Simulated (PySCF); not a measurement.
# GdH3S3 (Gd(SH)3): the cost of one run

Computed with PySCF 2.14.0. Level: PBE0, Gd lcecp-1-SVP with ECP53, S def2-SVP, H def2-SVP; scalar-relativistic core potentials, no spin–orbit coupling.

2 further runs of the same task are left out: 2 for a known fault of the program.

### 1 Starting geometry

7 atoms, charge 0, spin multiplicity 1.

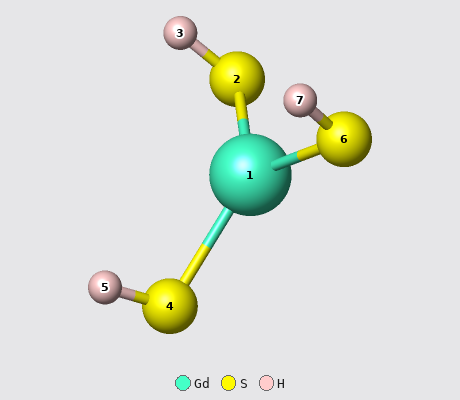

The starting geometry (gadolinium teal, sulfur yellow, hydrogen pink); atoms are numbered from 1 in the order of the file.

Geometry (Å):

```xyz
7

Gd    0.0000    0.0000    0.0000
S     2.7289    0.0000    0.0000
H     3.0589    0.0000    1.3000
S    -1.3644    2.3633    0.0000
H    -1.5294    2.6491    1.3000
S    -1.3644   -2.3633    0.0000
H    -1.5294   -2.6491    1.3000
```

Formal oxidation states: Gd +3. Each metal's 7 4f electrons lie in its core potential, so multiplicities, spins and levels count the valence alone.

### 2 SCF at the start, singlet

Contents of run.py (the lines that set the calculation):

```python
mol = gto.M(atom='''
Gd     0.00000     0.00000     0.00000
S      2.72890     0.00000     0.00000
H      3.05890     0.00000     1.30000
S     -1.36440     2.36330     0.00000
H     -1.52940     2.64910     1.30000
S     -1.36440    -2.36330     0.00000
H     -1.52940    -2.64910     1.30000''',
    basis={'Gd': 'lcecp-1-SVP', 'S': 'def2-SVP', 'H': 'def2-SVP'},
    ecp={'Gd': 'lcecp-1-SVP'},
    charge=0, spin=0)
mf = dft.RKS(mol, xc='PBE0')
mf.grids.atom_grid = (50, 194)  # f atoms: unpruned, at least (60, 302)
mf = mf.density_fit()  # fitting sets: Gd AutoAux, S def2-universal-JKFIT, H def2-universal-JKFIT
mf.conv_tol = 1e-08; mf.max_cycle = 55
mf.kernel(dm0)  # dm0: free metal ions and neutral atoms
```

Launch:

```
$ OMP_NUM_THREADS=2 python run.py
```

Q: Estimate wall time and peak memory on 2 threads of Arm Neoverse V1, shared host.

About 3.2 s, with a peak of 0.55 GiB.
